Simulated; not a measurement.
C$_{2}$H$_{7}$InO$_{3}$

The calculation's input:

```
crystal:
  periodic: [false, false, false]
  atoms:
    - {symbol: C, position_ang: [-2.540006, 2.155569, 0.671325]}
    - {symbol: C, position_ang: [0.444943, -0.644372, -0.375101]}
    - {symbol: In, position_ang: [-1.958896, 0.093109, 0.728726]}
    - {symbol: O, position_ang: [-2.829571, -1.313605, 1.858271]}
    - {symbol: O, position_ang: [-0.822149, -0.844861, -0.764728]}
    - {symbol: O, position_ang: [0.387826, -0.108479, 1.016981]}
    - {symbol: H, position_ang: [-1.710552, 2.781856, 1.030595]}
    - {symbol: H, position_ang: [-3.418858, 2.311838, 1.311551]}
    - {symbol: H, position_ang: [-2.782293, 2.439926, -0.362417]}
    - {symbol: H, position_ang: [-2.473880, -2.185224, 1.634439]}
    - {symbol: H, position_ang: [1.007442, 0.113139, -0.973950]}
    - {symbol: H, position_ang: [1.044598, -1.579125, -0.324104]}
    - {symbol: H, position_ang: [1.042822, 0.593309, 1.147409]}
basis:
  gaussian:
    orbitals: def2-SVPD
output:
  forces: true
  orbitals: {seedname: orbitals}
hamiltonian:
  xc: pbe0
total_charge: 0
```

Run with:

```sh
dft run input.yaml --threads 2 --pin off --max-ram 4350MiB --events-out events.jsonl --progress --plain --runs-dir runs
```

Geometry: r2SCAN-D4/def2-SVP; core potentials replace the inner electrons of In.

These are results of isolated molecule in a Gaussian basis; Kohn-Sham density functional theory, functional PBE0, not measurements.

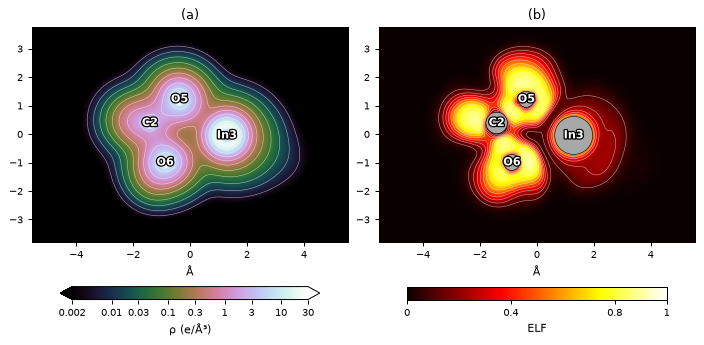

Figure 1. (a) electron density; (b) ELF on the plane of atoms O5, In3 and O6. Grey discs cover the atomic cores in the ELF map.

Question: What do the fields say about this system?

Answer:
- The section cuts through C, In and O sites.
- C–O (1.34 Å): ρ at the midpoint is about 2.5 e/Å³; the ELF peaks at about 0.90 between the atoms (a polar covalent bond).
- C–O (1.49 Å): the density is about 1.7 e/Å³ at the midpoint, with its minimum of 1.4 e/Å³ about 0.6 Å from C; the ELF peaks at about 0.90 between the atoms: a shared but strongly polarised pair.
- In–O (2.10 Å): ρ at the midpoint is about 0.57 e/Å³; the ELF peaks at about 0.85 in the valence shell of O, 0.6 Å from its nucleus, and drops to about 0.10 between the two atoms.
- The ELF also peaks beside O5, away from the bonds: lone-pair regions.

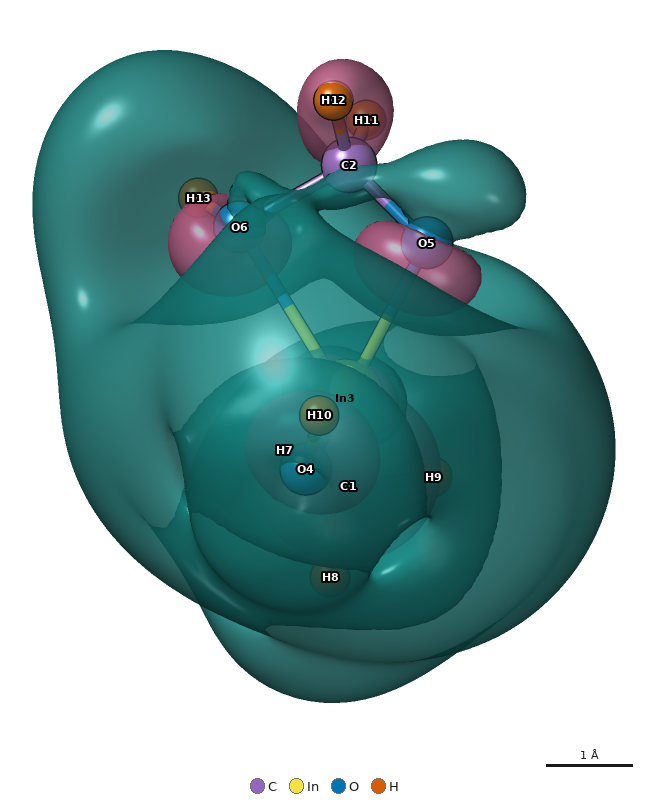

Figure 2. The LUMO at ±0.04 Å⁻³ᐟ² (teal and pink are the two phases), seen at an oblique angle.

Question: Where does this orbital lie, and at what energy?

Answer: By Hirshfeld shares it lies mainly on In3 (about 45 %), C1 (about 15 %), O4 (about 10 %) and H13 (about 5 %). Its energy is −0.77 eV.

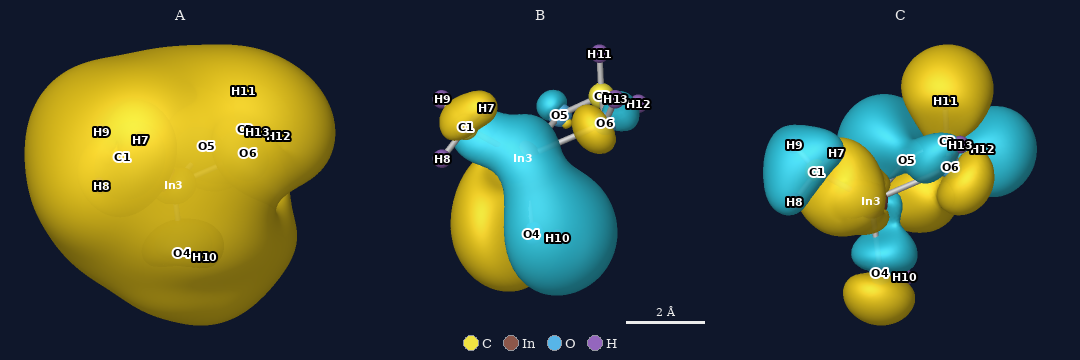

Figure 3. Three frontier orbitals at ±0.03 Å⁻³ᐟ² (yellow and cyan are the two phases), in no order.

Question: Which picture is the HOMO−1, the HOMO and the LUMO?

Answer: B is the HOMO−1 (−8.06 eV). By Hirshfeld shares it lies mainly on O4 (about 85 %) and In3 (about 10 %); largely a lone pair of O4. C is the HOMO (−7.19 eV). It lies mainly on O5 (about 55 %), C2 (about 10 %), H11 (about 10 %) and H12 (about 5 %). A is the LUMO (−0.77 eV). Its weight (Hirshfeld) is mainly on In3 (about 45 %), C1 (about 15 %), O4 (about 10 %) and H13 (about 5 %).

Question: What is the HOMO–LUMO gap?

Answer: 6.42 eV between the orbital energies.

Time and hardware: the run behind this (13 atoms in its input) took 21 s of wall time on 2 threads of Intel Xeon at 2.5 GHz (Skylake/Cascade Lake). The host was shared, and the program was a development build.
